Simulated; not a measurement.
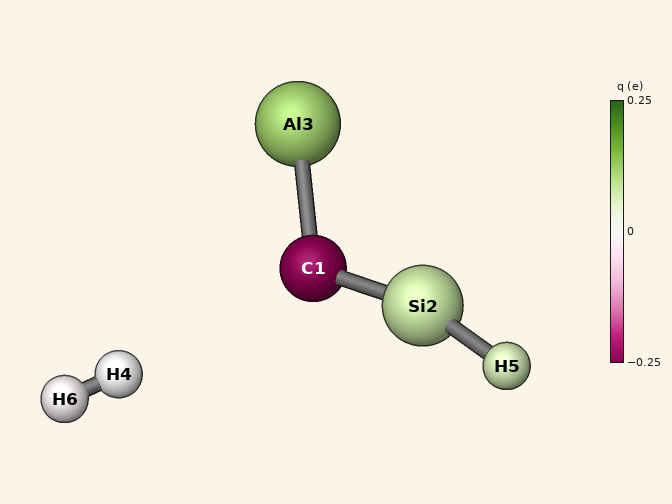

Atoms are coloured by their Mulliken charges. Computed geometry: PBE0-D4/def2-TZVP optimisation. No frequency run is at hand to confirm it as a minimum. Level of theory: RKS PBE0-D4/def2-TZVP.

List the Mulliken charges.

```tsv
atom	value (e)
C1	−0.25
Si2	0.08
Al3	0.11
H4	0.00
H5	0.07
H6	−0.01
```

Mulliken values depend strongly on the basis set and can even reverse the polarity of a bond.

Time and hardware: the PBE0-D4/def2-TZVP run behind this (6 atoms in its input) took 42 s of wall time on 2 threads of Arm Neoverse V1. The host was shared, and the program was a development build.
